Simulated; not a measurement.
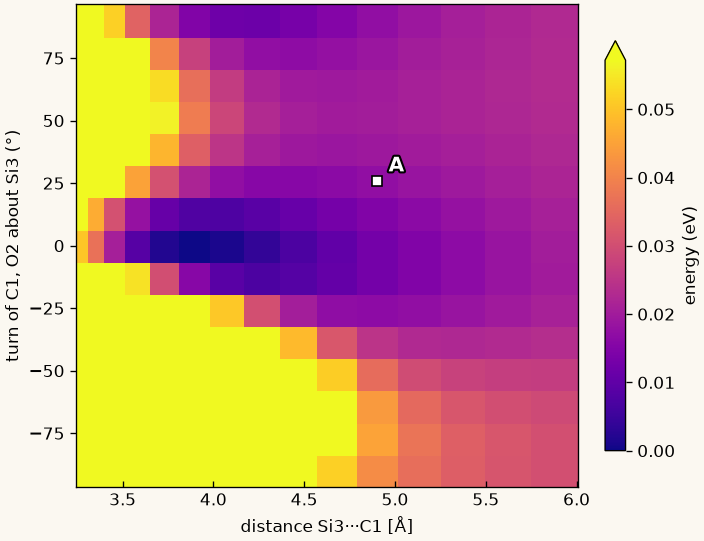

The pair CO···FH₃Si. 
- The turn is about an axis along (−0.83, 0.55, 0.01) in the frame of the relaxed pair, normal to the line between the partners.
- Coordinates scanned: (1) distance Si3···C1; (2) turn of C1, O2 about Si3.
- The grid has 15 × 15 points.
- Points are written as (first, second).
- Energies are in eV, from the lowest grid point.
- Energies and slopes of some neighbouring points disagree (a jump in structure or state, or too coarse a mesh).
- The calculation used RHF/def2-SVPD.

In the figure: one coloured cell a grid point, one colour for all values above the top of the scale, the point A.

### Is A at rest? If not, where is it pushed?

A, at (4.901 Å, 25.7°), is not a stationary point. The computed force is 0.0045 eV for each Å towards smaller values of distance Si3···C1 and 0.00018 eV for each degree towards smaller values of turn of C1, O2 about Si3.

A run of the calculation behind this (7 atoms in its input) took 4.3 min of wall time on one thread of AMD EPYC 9R45 (Zen 5). The host was shared, and the program was a development build.
